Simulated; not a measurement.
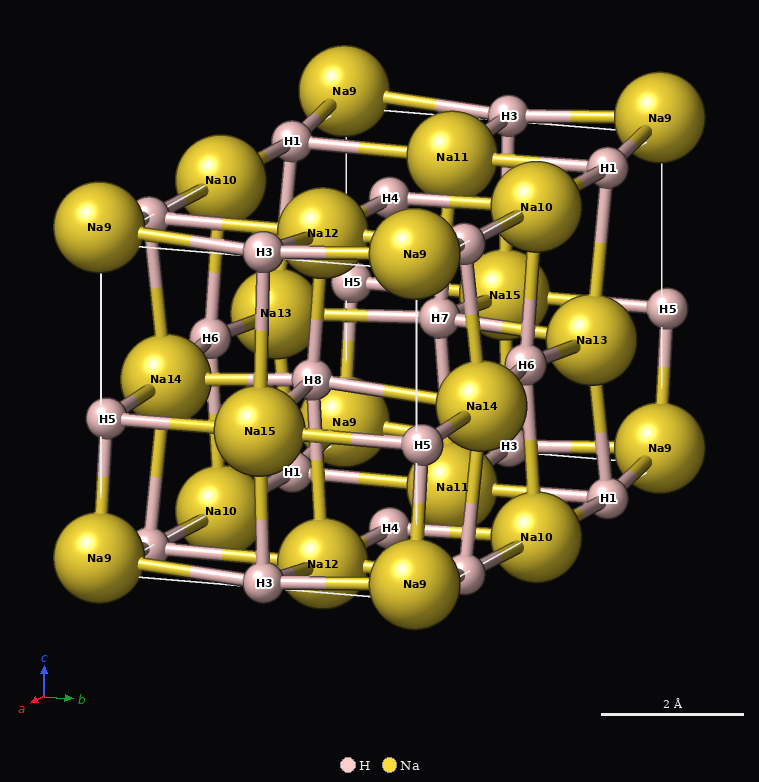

**Figure 1.** The structure as given in the input (ball-and-stick view of the cell of the calculation, seen slightly off an axis; atoms are numbered from 1 in the order of the input).

**Na₇H₈: single-point calculation (part 1 of 2)**

- system: Na₇H₈ (defect cell, 15 atoms in the cell)
- method: DFT, RPBE, dispersion d4, plane waves, PAW, spin-polarised

Figures and captions count atoms from 1; the log counts them from 0 in places.

The program's output
```
Pseudopotentials: kind: paw
Functional definition: RPBE
  parameter kappa = 0.804
  parameter beta = 0.06672455060314922
  exchange = rpbe_x(kappa = kappa, mu = beta*pi^2/3)
  correlation = pbe_c(beta = beta)
Crystal: 15 atoms, lattice volume = 220.186 Å³
Basis set: ecut = 420 eV, 4213 PW (Γ), exchange–correlation on 144×72×72 points (8 copies of the dense FFT grid, shifted against one another)
Bands: 51, of which v1, the nominal top of the filled ones, is band 36 counted from 1 (35 counted from 0)
Symmetry: 1 space group operations
Space group: P1 (ITA 1), of the structure as read, at distance tolerance 6.0e-5 Å
Magnetic group: BNS 1.1 (UNI 1), of the structure as read, at distance tolerance 6.0e-5 Å
k-points: 4 of 8 (time reversal used)
Non-local potential: H, projectors of the file, l = 0: 2, l = 1: 1
Non-local potential: Na, projectors of the file, l = 0: 3, l = 1: 2, l = 2: 1
PAW form: soft (Blöchl's): semilocal exchange-correlation on the pseudo side does not see the compensation charge
PAW frozen core: Na, regenerated for the run's functional, and the local potential with it (the file was generated under x = pbe(κ = 0.804, μ = 0.2195149727645171), c = pbe(β = 0.06672455060314922))
PAW one-centre angular grid: H, 110 points (default); XC on 64 Gauss nodes
PAW one-centre angular grid: Na, 110 points (default); XC on 64 Gauss nodes
Initial density: superposition of atomic densities (chi_scale 0.1, normalization cell, long waves kept (reshape's long-wave potential 0.12 eV rms))
Starting moments: Σ|m| = 1 μB on 4 of 15 sites
Initial wavefunctions: pseudopotential atomic-orbital guess
Functional: x = rpbe, c = pbe(β = 0.06672455060314922)
SCF iter   1: F=—  HF=-10554.510788 eV  |F-HF|=—  |Δ(HF+E_count)|=         —  Δρ=2.89e-2 (↑2.63e-2 ↓2.89e-2)  dr2=8.05e0  dr2_m=1.28e-1  M=1.000 μB ∫|m|=1.079 μB  β_m=0.30  ethr=3.10e-3  ⟨swp⟩=6.0  Hψ=1491  notcnv=0  defer=16
preconditioner: auto → Resta (q_TF=auto, 2.259 Å⁻¹)  ε∞=2.2  [insulator: Δε(μ)=0.491 eV  Ē_g=8.789 eV  σ=0.010 eV  W_gap=1.00  n_scr=38 (ndim 8)  ℏωp=9.7 eV  f_vac=0.003  D(μ)=0.00/eV (n_scr^D=0)  ε∞_Penn≈2.2]
spin=Collinear: Resta preconditioning applied to the charge; magnetization (m = ρ↑ − ρ↓) channel mixes plain (no charge-response kernel on spin).
SCF iter   2: F=—  HF=-10553.078049 eV  |F-HF|=—  |Δ(HF+E_count)|=    1.43e0  Δρ=1.72e-2 (↑1.70e-2 ↓1.72e-2)  dr2=3.30e0  dr2_m=4.12e-2  M=1.000 μB ∫|m|=1.037 μB  β_m=0.30  ethr=3.10e-3  ⟨swp⟩=2.0  Hψ=565  notcnv=0  defer=69
SCF iter   3: F=—  HF=-10552.591186 eV  |F-HF|=—  |Δ(HF+E_count)|=   4.87e-1  Δρ=1.95e-2 (↑5.23e-3 ↓1.95e-2)  dr2=3.24e0  dr2_m=1.38e-1  M=1.000 μB ∫|m|=1.062 μB  β_m=0.30  ethr=3.10e-3  ⟨swp⟩=3.0  Hψ=475  notcnv=0  defer=69
SCF iter   4: F=—  HF=-10552.694589 eV  |F-HF|=—  |Δ(HF+E_count)|=   1.03e-1  Δρ=1.89e-2 (↑6.59e-3 ↓1.89e-2)  dr2=3.65e0  dr2_m=9.88e-2  M=1.000 μB ∫|m|=1.052 μB  β_m=0.30  ethr=3.10e-3  ⟨swp⟩=1.0  Hψ=472  notcnv=0  defer=69
SCF iter   5: F=—  HF=-10552.706030 eV  |F-HF|=—  |Δ(HF+E_count)|=   1.14e-2  Δρ=1.80e-2 (↑7.62e-3 ↓1.80e-2)  dr2=3.81e0  dr2_m=6.96e-2  M=1.000 μB ∫|m|=1.043 μB  β_m=0.30  ethr=3.10e-3  ⟨swp⟩=1.0  Hψ=337  notcnv=0  defer=69
SCF iter   6: F=—  HF=-10552.932431 eV  |F-HF|=—  |Δ(HF+E_count)|=   2.26e-1  Δρ=1.80e-2 (↑8.33e-3 ↓1.80e-2)  dr2=4.58e0  dr2_m=5.13e-2  M=1.000 μB ∫|m|=1.039 μB  β_m=0.30  ethr=3.10e-3  ⟨swp⟩=2.5  Hψ=436  notcnv=0  defer=69
SCF iter   7: F=—  HF=-10553.492211 eV  |F-HF|=—  |Δ(HF+E_count)|=   5.60e-1  Δρ=1.88e-2 (↑1.16e-2 ↓1.88e-2)  dr2=5.99e0  dr2_m=2.86e-2  M=1.000 μB ∫|m|=1.032 μB  β_m=0.30  ethr=3.10e-3  ⟨swp⟩=1.1  Hψ=473  notcnv=0  defer=70
SCF iter   8: F=—  HF=-10553.507070 eV  |F-HF|=—  |Δ(HF+E_count)|=   1.49e-2  Δρ=2.55e-2 (↑6.04e-3 ↓2.55e-2)  dr2=4.66e0  dr2_m=2.27e-1  M=1.000 μB ∫|m|=1.062 μB  β_m=0.30  ethr=3.10e-3  ⟨swp⟩=3.5  Hψ=981  notcnv=0  defer=68
SCF iter   9: F=—  HF=-10552.535720 eV  |F-HF|=—  |Δ(HF+E_count)|=   9.71e-1  Δρ=1.60e-2 (↑2.35e-3 ↓1.60e-2)  dr2=1.60e0  dr2_m=1.25e-1  M=1.000 μB ∫|m|=1.051 μB  β_m=0.30  ethr=3.10e-3  ⟨swp⟩=2.0  Hψ=570  notcnv=0  defer=70
SCF iter  10: F=—  HF=-10552.285699 eV  |F-HF|=—  |Δ(HF+E_count)|=   2.50e-1  Δρ=5.84e-3 (↑2.47e-3 ↓5.84e-3)  dr2=2.01e-1  dr2_m=1.72e-2  M=1.000 μB ∫|m|=1.011 μB  β_m=0.30  ethr=2.25e-3  ⟨swp⟩=2.0  Hψ=467  notcnv=0  defer=70
SCF iter  11: F=—  HF=-10552.315104 eV  |F-HF|=—  |Δ(HF+E_count)|=   2.94e-2  Δρ=6.88e-3 (↑2.60e-3 ↓6.88e-3)  dr2=5.10e-1  dr2_m=1.14e-2  M=1.000 μB ∫|m|=1.015 μB  β_m=0.30  ethr=2.84e-4  ⟨swp⟩=2.0  Hψ=478  notcnv=0  defer=70
SCF iter  12: F=—  HF=-10552.442445 eV  |F-HF|=—  |Δ(HF+E_count)|=   1.27e-1  Δρ=1.17e-2 (↑1.38e-3 ↓1.17e-2)  dr2=9.06e-1  dr2_m=6.82e-2  M=1.000 μB ∫|m|=1.045 μB  β_m=0.30  ethr=2.84e-4  ⟨swp⟩=3.0  Hψ=495  notcnv=0  defer=70
SCF iter  13: F=—  HF=-10552.342176 eV  |F-HF|=—  |Δ(HF+E_count)|=   1.00e-1  Δρ=6.56e-3 (↑9.87e-4 ↓6.56e-3)  dr2=3.03e-1  dr2_m=2.26e-2  M=1.000 μB ∫|m|=1.026 μB  β_m=0.30  ethr=2.84e-4  ⟨swp⟩=2.0  Hψ=539  notcnv=0  defer=70
SCF iter  14: F=—  HF=-10552.380906 eV  |F-HF|=—  |Δ(HF+E_count)|=   3.87e-2  Δρ=7.87e-3 (↑1.16e-3 ↓7.87e-3)  dr2=5.62e-1  dr2_m=2.47e-2  M=1.000 μB ∫|m|=1.035 μB  β_m=0.30  ethr=2.84e-4  ⟨swp⟩=1.0  Hψ=355  notcnv=0  defer=70
SCF iter  15: F=—  HF=-10552.344458 eV  |F-HF|=—  |Δ(HF+E_count)|=   3.64e-2  Δρ=5.53e-3 (↑1.29e-3 ↓5.53e-3)  dr2=3.43e-1  dr2_m=9.92e-3  M=1.000 μB ∫|m|=1.027 μB  β_m=0.30  ethr=2.84e-4  ⟨swp⟩=2.0  Hψ=385  notcnv=0  defer=70
Mixer restart at iter 15: flushing history
spin-set hold released at iteration 15 (site moments' squared step at or under half its running peak, from the soft ceiling on): the magnetisation degrees of freedom join the quasi-Newton model from the next iteration; the mixer history was flushed
SCF iter  16: F=—  HF=-10552.330897 eV  |F-HF|=—  |Δ(HF+E_count)|=   1.36e-2  Δρ=7.89e-3 (↑7.97e-4 ↓7.89e-3)  dr2=3.75e-1  dr2_m=3.36e-2  M=1.000 μB ∫|m|=1.024 μB  β_m=0.20  ethr=2.84e-4  ⟨swp⟩=2.5  Hψ=427  notcnv=0  defer=70
SCF iter  17: F=—  HF=-10552.313546 eV  |F-HF|=—  |Δ(HF+E_count)|=   1.74e-2  Δρ=1.98e-3 (↑7.59e-4 ↓1.98e-3)  dr2=1.62e-2  dr2_m=2.95e-3  M=1.000 μB ∫|m|=1.018 μB  β_m=0.61  ethr=2.84e-4  ⟨swp⟩=1.2  Hψ=457  notcnv=0  defer=70
SCF iter  18: F=—  HF=-10552.316879 eV  |F-HF|=—  |Δ(HF+E_count)|=   3.33e-3  Δρ=2.66e-3 (↑5.18e-4 ↓2.66e-3)  dr2=3.49e-2  dr2_m=3.65e-3  M=1.000 μB ∫|m|=1.020 μB  β_m=0.61  ethr=2.28e-5  ⟨swp⟩=2.0  Hψ=446  notcnv=0  defer=70
SCF iter  19: F=—  HF=-10552.318234 eV  |F-HF|=—  |Δ(HF+E_count)|=   1.36e-3  Δρ=2.40e-3 (↑2.34e-4 ↓2.40e-3)  dr2=3.76e-2  dr2_m=3.17e-3  M=1.000 μB ∫|m|=1.023 μB  β_m=0.81  ethr=2.28e-5  ⟨swp⟩=2.0  Hψ=394  notcnv=0  defer=70
SCF iter  20: F=—  HF=-10552.317102 eV  |F-HF|=—  |Δ(HF+E_count)|=   1.13e-3  Δρ=3.21e-4 (↑8.69e-5 ↓3.21e-4)  dr2=5.92e-4  dr2_m=4.35e-5  M=1.000 μB ∫|m|=1.026 μB  β_m=0.74  ethr=2.28e-5  ⟨swp⟩=2.1  Hψ=403  notcnv=0  defer=70
SCF iter  21: F=—  HF=-10552.317155 eV  |F-HF|=—  |Δ(HF+E_count)|=   5.23e-5  Δρ=4.91e-4 (↑3.76e-5 ↓4.91e-4)  dr2=1.47e-3  dr2_m=1.20e-4  M=1.000 μB ∫|m|=1.027 μB  β_m=0.74  ethr=8.33e-7  ⟨swp⟩=2.0  Hψ=379  notcnv=0  defer=70
SCF iter  22: F=—  HF=-10552.317123 eV  |F-HF|=—  |Δ(HF+E_count)|=   3.13e-5  Δρ=3.31e-4 (↑7.83e-6 ↓3.31e-4)  dr2=7.62e-4  dr2_m=5.62e-5  M=1.000 μB ∫|m|=1.027 μB  β_m=0.87  ethr=8.33e-7  ⟨swp⟩=1.0  Hψ=338  notcnv=0  defer=70
SCF iter  23: F=—  HF=-10552.317092 eV  |F-HF|=—  |Δ(HF+E_count)|=   3.16e-5  Δρ=7.52e-5 (↑6.31e-6 ↓7.52e-5)  dr2=2.97e-5  dr2_m=2.81e-6  M=1.000 μB ∫|m|=1.027 μB  β_m=0.76  ethr=8.33e-7  ⟨swp⟩=1.2  Hψ=340  notcnv=0  defer=70
SCF iter  24: F=—  HF=-10552.317106 eV  |F-HF|=—  |Δ(HF+E_count)|=   1.44e-5  Δρ=1.09e-5 (↑8.20e-6 ↓1.09e-5)  dr2=7.04e-7  dr2_m=7.12e-8  M=1.000 μB ∫|m|=1.027 μB  β_m=0.88  ethr=4.18e-8  ⟨swp⟩=2.1  Hψ=654  notcnv=0  defer=70
SCF iter  25: F=—  HF=-10552.317107 eV  |F-HF|=—  |Δ(HF+E_count)|=   1.04e-6  Δρ=9.25e-6 (↑2.65e-6 ↓9.25e-6)  dr2=4.27e-7  dr2_m=3.80e-8  M=1.000 μB ∫|m|=1.027 μB  β_m=0.84  ethr=9.91e-10  ⟨swp⟩=2.0  Hψ=558  notcnv=0  defer=70
SCF iter  26: F=—  HF=-10552.317107 eV  |F-HF|=—  |Δ(HF+E_count)|=   2.72e-9  Δρ=2.50e-6 (↑7.83e-7 ↓2.50e-6)  dr2=3.17e-8  dr2_m=2.97e-9  M=1.000 μB ∫|m|=1.027 μB  β_m=0.80  ethr=1.41e-10  ⟨swp⟩=16.9  Hψ=3107  notcnv=0
SCF iter  27: F=—  HF=-10552.317107 eV  |F-HF|=—  |Δ(HF+E_count)|=   5.54e-9  Δρ=1.13e-6 (↑3.38e-7 ↓1.13e-6)  dr2=6.95e-9  dr2_m=5.80e-10  M=1.000 μB ∫|m|=1.027 μB  β_m=0.77  ethr=4.47e-11  ⟨swp⟩=6.0  Hψ=1642  notcnv=0
SCF iter  28: F=-10552.317107 eV  HF=-10552.317107 eV  |F-HF|=4.55e-11  |Δ(HF+E_count)|=   1.16e-9  Δρ=3.77e-7 (↑1.29e-7 ↓3.77e-7)  dr2=7.03e-10  dr2_m=7.80e-11  M=1.000 μB ∫|m|=1.027 μB  ethr=9.78e-12  ⟨swp⟩=5.6  Hψ=1364  notcnv=0
SCF 1 converged in 28 iterations: F = -10552.317107 eV  dr2 = 7.03e-10
  greatest PAW one-centre occupation: 0.999 electrons in one spin orbital (limit 2), on the Na atom at site 9 (counted from 0), in its partial waves of l = 0
```

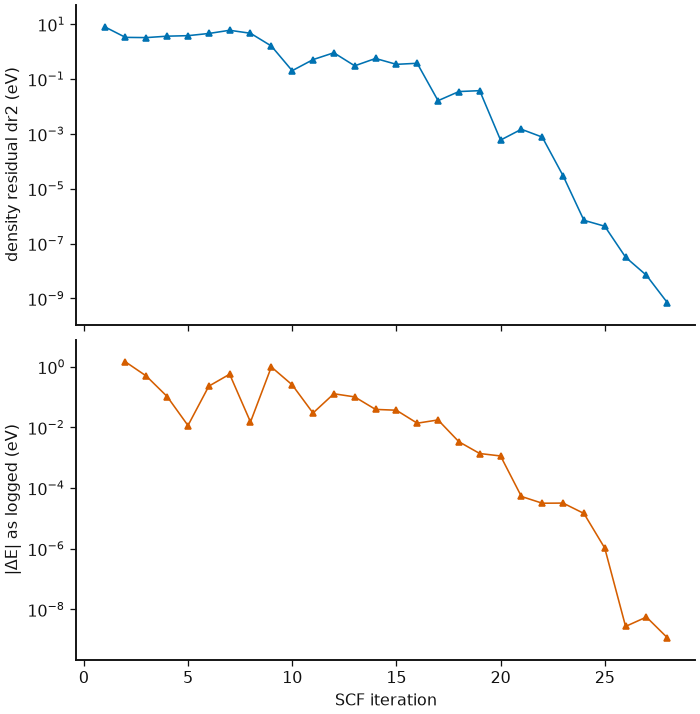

**Figure 2.** Convergence of the self-consistent field: density residual dr2 and size of the energy change against the SCF iteration. The residual falls unevenly and jumps up by a factor of two or more 3 times on the way down.

Time and hardware: the RPBE single point behind this (15 atoms in its input) took 4.8 s of wall time on 8 threads of Intel Xeon Platinum 8488C. The command was `dft run in.yaml --threads 8 --pin off --max-ram 13300MiB --runs-dir r --events-out ev --progress --plain`. The host was shared, and the program was a development build.
